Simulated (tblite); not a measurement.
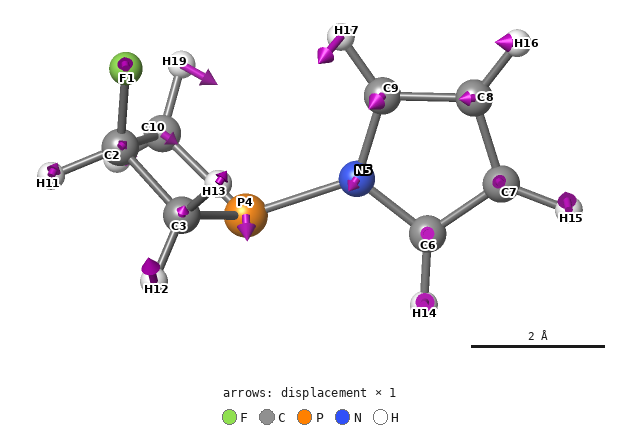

This is a relaxation of C7H9FNP. The starting structure is drawn; purple arrows show the displacements, at their true length. The two geometries are superimposed by the best rigid fit.

Style: ball-and-stick. Shown face on.

Method: GFN2-xTB geometry optimisation, gas phase (tblite 0.8.0). 

Describe the change and its energy.

Answer. An H atom moves most after the best rigid fit: 0.73 Å. Largest moves by element: H 0.73 Å, P 0.42 Å, C 0.40 Å, F 0.28 Å, N 0.24 Å. Near-neighbour distances that change, for instance: C–P 1.808 → 1.887 Å, N–P 1.794 → 1.715 Å, C–C 1.375 → 1.415 Å, C–H 1.125 → 1.090 Å. Among the angles between lasting bonds that change: N–P–C 118.8° → 101.3°, P–C–H 120.4° → 112.4°, F–C–H 113.6° → 105.9°. Groups turn about N–P by about 25°. After 90 geometry steps the energy has fallen by 20.3 kcal/mol.

The GFN2-xTB geometry optimisation behind this (19 atoms in its input) took 0.6 s on one thread of Arm Neoverse V2, with a peak memory of 0.18 GiB. The host was shared with other jobs.
